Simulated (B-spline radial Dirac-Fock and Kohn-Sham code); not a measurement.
The ion Bk⁷⁺ ([Rn] 5f4). Method: independent-particle rates on relativistic LDA orbitals of the hole state (multipoles to L = 3), energies from Dirac–Fock ΔSCF (computed with a radial B-spline solver). Widths ruled by Coster–Kronig decay come out up to twice the measured ones in this model.

What should this plot look like? X-ray emission lines that fill an M3 (3p3/2) hole, as sticks. Lines at much lower energy are not shown. Multiplet splitting by the open shell is left out.

The strongest line is M3-N5 (Mγ) at 4.0834 keV with 53.5 % of the photons, then M3-N1 at 3.2308 keV (16 %), M3-O5 at 4.8710 keV (13 %), M3-N4 at 4.0267 keV (7.2 %), M3-O1 at 4.5835 keV (4.1 %). The hole has a width of 11.3 eV and a fluorescence yield of 0.0172.

Here it is:

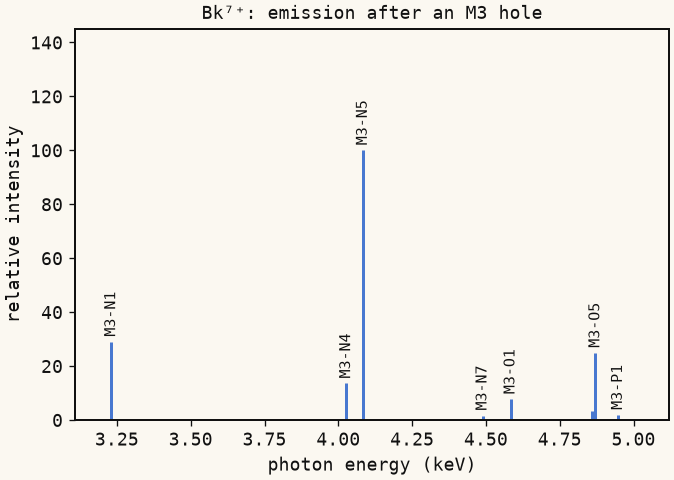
